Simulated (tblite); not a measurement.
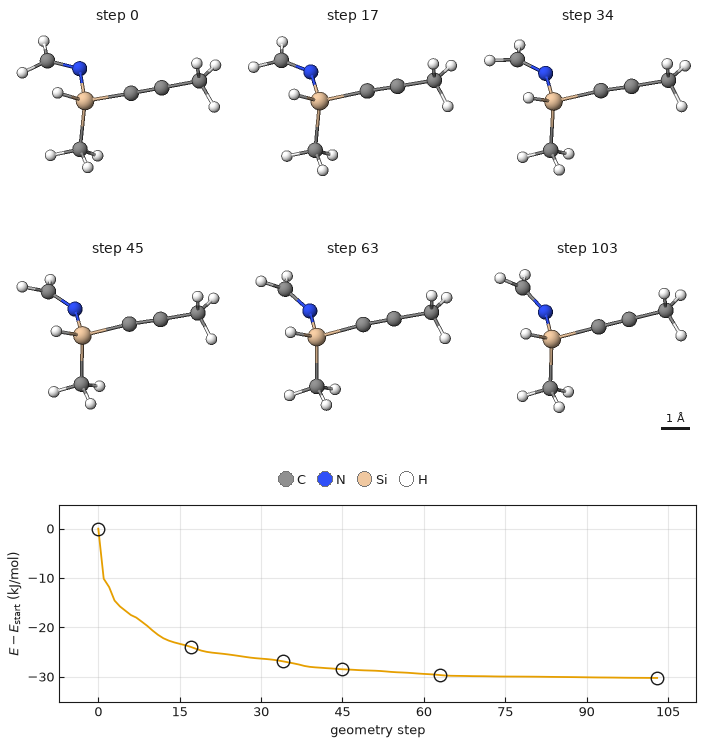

Frames of a relaxation of C$_{5}$H$_{9}$NSi, marked on the history of the run. A ball-and-stick model, seen at a tilt.

Level of theory: GFN2-xTB geometry optimisation, gas phase (tblite 0.8.0). 

### Describe the path.

The largest move after the best rigid fit is that of an H atom, 1.08 Å. By element the largest moves are H 1.08 Å, N 0.41 Å, C 0.30 Å, Si 0.23 Å. Some distances before and after: N–Si 1.788 → 1.731 Å, C–Si 1.861 → 1.897 Å, C–H 1.122 → 1.090 Å, C–C 1.477 → 1.447 Å. Bond angles that change, for instance: C–N–Si 118.7° → 134.3°, N–Si–H 109.2° → 117.5°, N–Si–C 111.9° → 105.0°. Groups turn about N–Si by about 40°. The energy falls by 30.2 kJ/mol in 103 geometry steps. From step 0 to 17: an H atom moves most (0.26 Å), energy −23.9 kJ/mol. From step 17 to 34: an H atom moves most (0.25 Å), energy −2.94 kJ/mol. From step 34 to 45: an H atom moves most (0.28 Å), energy −1.61 kJ/mol. From step 45 to 63: an H atom moves most (0.27 Å), energy −1.18 kJ/mol. From step 63 to 103: an H atom moves most (0.20 Å), energy −0.58 kJ/mol.

```csv
step,"E − E(0), kJ/mol"
0,0.00
1,-10.14
2,-11.84
3,-14.56
4,-15.76
5,-16.63
6,-17.49
7,-18.01
8,-18.83
9,-19.67
10,-20.63
15,-23.33
20,-24.96
25,-25.64
30,-26.33
34,-26.87
39,-27.99
44,-28.41
49,-28.70
54,-29.02
59,-29.35
64,-29.75
69,-29.87
74,-29.95
79,-29.97
83,-30.02
88,-30.08
93,-30.15
98,-30.20
103,-30.24
```

Time and hardware: the GFN2-xTB geometry optimisation behind this (16 atoms in its input) needed 0.96 s (wall time) on one thread of Intel Xeon 6975P-C, with a peak memory of 0.18 GiB. The host was shared with other jobs.
